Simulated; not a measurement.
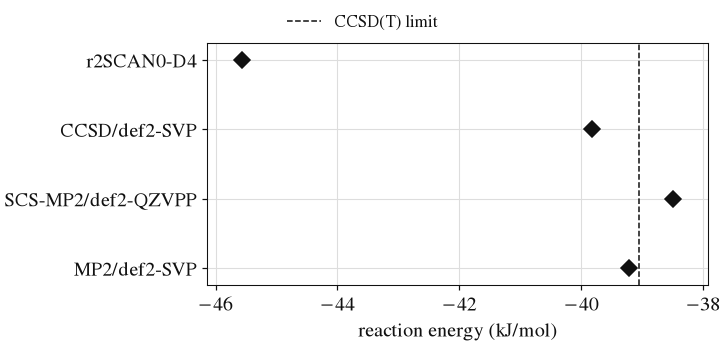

Electronic reaction energy of CH₇NO₂Zr ([CH3][Zr]([NH2])([OH])[OH]) + CH₃BFN (FB1CN1) → CH₆FNOZr ([CH3][Zr]([NH2])([OH])[F]) + CH₄BNO (OB1CN1) (SMILES in brackets) at several levels (functionals in def2-TZVPP unless a basis is named), isolated molecules at PBE0-D4 triple-zeta geometries, minima by their frequencies, no zero-point or thermal terms. The line is frozen-core CCSD(T) at the basis limit (MP2 extrapolated from triple and quadruple zeta, plus CCSD(T) less MP2 in a smaller set). The distance of CCSD/def2-SVP, SCS-MP2/def2-QZVPP and MP2/def2-SVP to the limit includes basis error. Core potentials past Kr.

Question: What range do the values span, the line included?

Answer: From −45.6 kJ/mol (r2SCAN0-D4) to −38.5 kJ/mol (SCS-MP2/def2-QZVPP).

Question: Give the values.

Answer:
```
             level  kJ/mol  less CCSD(T) limit
        r2SCAN0-D4   −45.6                −6.5
     CCSD/def2-SVP   −39.8                −0.8
SCS-MP2/def2-QZVPP   −38.5                 0.6
      MP2/def2-SVP   −39.2                −0.2
     CCSD(T) limit   −39.1                 0.0
```

Note: outer-core shells are correlated without core-valence functions, which makes the correlated values less sure.
